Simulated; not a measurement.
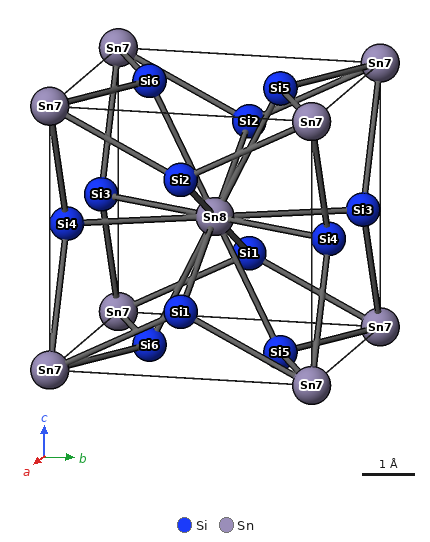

Figure 1. The input geometry (ball-and-stick view of the cell of the calculation, seen slightly off an axis; atoms are numbered from 1 in the order of the input).

## Single-point calculation, with input and output: SnSi3

- system: SnSi3 (Pm-3n, 8 atoms in the cell)
- method: DFT PBE, scalar-relativistic, plane waves, PAW, no spin polarisation

The structure was made by swapping elements on the sites of another compound; it need not be a known phase. It belongs to a series of runs on one base structure; here: A15 type (Pm-3n, No. 223). Figures and captions count atoms from 1; the log counts them from 0 in places.

**Input**
```yaml
crystal:
  lattice:
    - [5.2644655615, 0.0, 0.0]
    - [0.0, 5.2644655615, 0.0]
    - [0.0, 0.0, 5.2644655615]
  atoms:
    - { symbol: Si, position: [0.0, 0.5, 0.25] }
    - { symbol: Si, position: [0.0, 0.5, 0.75] }
    - { symbol: Si, position: [0.25, 0.0, 0.5] }
    - { symbol: Si, position: [0.75, 0.0, 0.5] }
    - { symbol: Si, position: [0.5, 0.75, 0.0] }
    - { symbol: Si, position: [0.5, 0.25, 0.0] }
    - { symbol: Sn, position: [0.0, 0.0, 0.0] }
    - { symbol: Sn, position: [0.5, 0.5, 0.5] }
basis:
  ecutwfc: 420
kpoints:
  mp_grid: { grid: [4, 4, 4] }
hamiltonian:
  xc: pbe
scf:
  occupations: { method: gaussian, width: 0.1 }
  lower_state_search: "off"
output:
  forces: true
  stress: true
  eigenvalues: true
```

Run on 1 thread of Intel Xeon (Granite Rapids), 192 GiB of memory available, shared host.

Run as:
```bash
dft run input.yaml --threads 1 --pin off --max-ram 2560MiB --backend cpu --events-out ev --progress --plain --runs-dir out
```

**Log**
```
Engine: dft, x86_64-unknown-linux-gnu
Pseudopotentials: kind: paw
Pseudopotential: Si, paw, valence charge 4, recommended cutoff 420 eV (normal), Si.paw
Pseudopotential: Sn, paw, valence charge 14, recommended cutoff 420 eV (normal), Sn.paw
Functional definition: PBE
  parameter kappa = 0.804
  parameter beta = 0.06672455060314922
  exchange = pbe_x(kappa = kappa, mu = beta*pi^2/3)
  correlation = pbe_c(beta = beta)
Crystal: 8 atoms, lattice volume = 145.903 Å³
Basis set: ecut = 420 eV, 2897 PW (Γ), exchange–correlation on 72×72×72 points (8 copies of the dense FFT grid, shifted against one another)
Bands: 34, of which v1, the nominal top of the filled ones, is band 26 counted from 1 (25 counted from 0)
Symmetry: 48 space group operations
Space group: Pm-3n (ITA 223), of the structure as read, at distance tolerance 5.3e-5 Å
k-points: 10 of 64
Non-local potential: Si, projectors of the file, l = 0: 2, l = 1: 2, l = 2: 2
Non-local potential: Sn, projectors of the file, l = 0: 2, l = 1: 2, l = 2: 2, l = 3: 2
PAW form: soft (Blöchl's): semilocal exchange-correlation on the pseudo side does not see the compensation charge
PAW one-centre angular grid: Si, 110 points (default); XC on 64 Gauss nodes
PAW one-centre angular grid: Sn, 590 points (default); XC on 64 Gauss nodes
Initial density: superposition of atomic densities (neutral atoms: chi_scale 0, normalization atom), corrected by the library's trained network
Initial wavefunctions: pseudopotential atomic-orbital guess
Functional: x = pbe(κ = 0.804, μ = 0.2195149727645171), c = pbe(β = 0.06672455060314922)
SCF iter   1: F=—  HF=-15857.702884 eV  |F-HF|=—  |Δ(HF+E_count)|=         —  Δρ=2.14e-3  dr2=5.70e-3  ethr=1.77e-3  ⟨swp⟩=6.3  Hψ=1556  notcnv=0
preconditioner: auto → Kerker (q_TF=auto, 2.297 Å⁻¹)  [metal: Δε(μ)=0.086 eV  Ē_g=13.346 eV  σ=0.100 eV  W_gap=0.39  n_scr=26 (ndim 8)  ℏωp=22.2 eV  f_vac=0.000  D(μ)=4.61/eV (n_scr^D=32)]
SCF iter   2: F=—  HF=-15857.700687 eV  |F-HF|=—  |Δ(HF+E_count)|=   2.20e-3  Δρ=1.20e-3  dr2=2.26e-3  ethr=1.10e-5  ⟨swp⟩=2.5  Hψ=698  notcnv=0
SCF iter   3: F=—  HF=-15857.700430 eV  |F-HF|=—  |Δ(HF+E_count)|=   2.57e-4  Δρ=4.51e-4  dr2=2.41e-4  ethr=4.34e-6  ⟨swp⟩=2.2  Hψ=552  notcnv=0
SCF iter   4: F=—  HF=-15857.700300 eV  |F-HF|=—  |Δ(HF+E_count)|=   1.30e-4  Δρ=1.36e-4  dr2=2.29e-5  ethr=4.64e-7  ⟨swp⟩=2.7  Hψ=551  notcnv=0
SCF iter   5: F=—  HF=-15857.700361 eV  |F-HF|=—  |Δ(HF+E_count)|=   6.11e-5  Δρ=2.33e-5  dr2=4.59e-7  ethr=4.40e-8  ⟨swp⟩=2.1  Hψ=569  notcnv=0
SCF iter   6: F=-15857.700361 eV  HF=-15857.700361 eV  |F-HF|=1.92e-8  |Δ(HF+E_count)|=   6.08e-8  Δρ=4.45e-6  dr2=2.57e-8  ethr=1.92e-10  ⟨swp⟩=8.6  Hψ=1520  notcnv=0
SCF 1 converged in 6 iterations: F = -15857.700361 eV  dr2 = 2.57e-8
  greatest PAW one-centre occupation: 0.991 electrons in one spin orbital (limit 2), on the Sn atom at site 6 (counted from 0), in its partial waves of l = 2
SCF converged after 6 iterations
Free energy (F): -15857.700361 eV
Harris-Foulkes:  -15857.700361 eV  (|F-HF|=1.92e-8)
Internal energy: -15857.677062 eV  (E = F + TS)
E sigma→0 (E₀):  -15857.688711 eV
Entropy (-TS):   -0.023299 eV (-2.912 meV/atom)
Fermi energy:    10.177663 eV
--- Per-component energies (eV) ---
  E_band       = -58.487317
  E_kinetic    = 608.295724
  E_local      = -2135.724301  (includes V_loc(G=0)·N_el)
  E_nonlocal   = 90.786857
  E_hartree    = 1287.264697
  E_xc         = -1097.170151
  E_vxc        = -473.513797  (∫ρ·V_xc dr)
  E_paw        = -11345.797672  (= ΣΔE_a)
  E_vpaw       = -722.871011  (= ΣTr[D̂ρ^β])
  E_aug_tail   = 0.000041  (compensation charges beyond the density's cutoff)
  E_ewald      = -3265.332257
  E_smearing   = -0.023299  (= −TS)
  E_closure    = -0.000000  (closes the sum)
  Σ components = -15857.700361   (vs F -15857.700361, Δ=0.00e0)
--- Forces (eV/Å), atoms counted from 1 ---
  atom   1  Si    -0.00000000     0.00000000     0.00000000
  atom   2  Si     0.00000000     0.00000000    -0.00000000
  atom   3  Si    -0.00000000    -0.00000000     0.00000000
  atom   4  Si    -0.00000000     0.00000000     0.00000000
  atom   5  Si     0.00000000     0.00000000     0.00000000
  atom   6  Si    -0.00000000    -0.00000000     0.00000000
  atom   7  Sn     0.00000000     0.00000000     0.00000000
  atom   8  Sn     0.00000000     0.00000000     0.00000000
  max |Σ_I F_I| component: 2.02e-17 eV/Å
--- Stress (GPa, compression-positive) ---
        1.834234       0.000000       0.000000
       -0.000000       1.834234       0.000000
        0.000000       0.000000       1.834234
  P = ⅓ Tr σ = 1.8342 GPa (18.342 kbar)
--- Band table (eV; the first three rows and the last of 10) ---
  k-point 0: bands = ["-11.2163", "-11.2163", "-11.2037", "-11.2037", "-11.1980", "-11.1980", "-11.1980", "-11.1857", "-11.1857", "-11.1857", "-2.6606", "2.1438", "2.1438", "2.1568", "3.2907", "3.2907", "3.2907", "6.7967", "6.7967", "7.4756", "7.6554", "7.6554", "7.6554", "8.1484", "8.1484", "8.1484", "9.4144", "9.4144", "9.4144", "10.9531", "13.0565", "13.0565", "13.0565", "13.5587"]
  k-point 1: bands = ["-11.2143", "-11.2124", "-11.2054", "-11.2034", "-11.1967", "-11.1967", "-11.1962", "-11.1880", "-11.1880", "-11.1875", "-2.3248", "0.3375", "2.4380", "2.4677", "3.6160", "3.6160", "4.7256", "5.2361", "6.1316", "6.3234", "6.3234", "7.3164", "8.1855", "8.1855", "9.2711", "9.7004", "10.3673", "10.8295", "10.9727", "10.9727", "11.6906", "11.6906", "11.9020", "13.4201"]
  k-point 2: bands = ["-11.2098", "-11.2098", "-11.2058", "-11.2058", "-11.1932", "-11.1932", "-11.1926", "-11.1926", "-11.1918", "-11.1918", "-1.3187", "-1.3187", "3.1215", "3.1215", "3.7796", "3.7796", "4.3119", "4.3119", "5.0352", "5.0352", "8.1607", "8.1607", "8.7076", "8.7076", "9.4404", "9.4404", "9.9595", "9.9595", "10.5502", "10.5502", "13.0735", "13.0735", "13.7187", "13.7187"]
  k-point 9: bands = ["-11.2034", "-11.2034", "-11.2034", "-11.2034", "-11.1940", "-11.1940", "-11.1940", "-11.1940", "-11.1940", "-11.1940", "1.3236", "1.3236", "1.3483", "1.3483", "1.3483", "1.3483", "1.3483", "1.3483", "10.9495", "10.9495", "10.9495", "10.9495", "10.9495", "10.9495", "11.5811", "11.5811", "11.5811", "11.5811", "11.5811", "11.5811", "11.9256", "11.9256", "11.9256", "11.9256"]
```

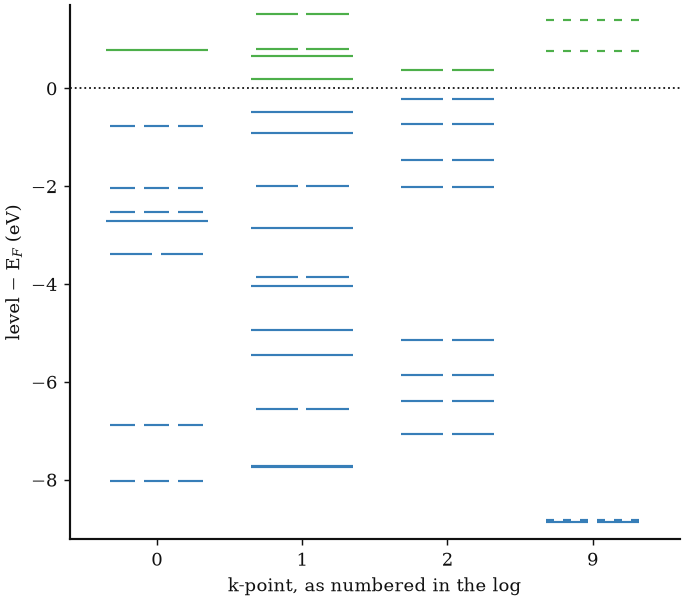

Figure 2. Kohn–Sham levels near the Fermi level (dotted) at the few k-points that the log prints; levels within 0.02 eV of each other stand side by side. The system is metallic on the full mesh.

**Summary**

- outcome: converged
- space group (tolerance 0.01 Å): Pm-3n (223)
- electrons treated: 52
- free energy: −15857.7004 eV
- Fermi energy: 10.178 eV
- gap on the k-point mesh: none (metallic)
- pressure: 1.83 GPa
- largest force (length of the vector): under 0.001 eV/Å
- wall time: 1.7 s
- peak memory: 0.4 GiB
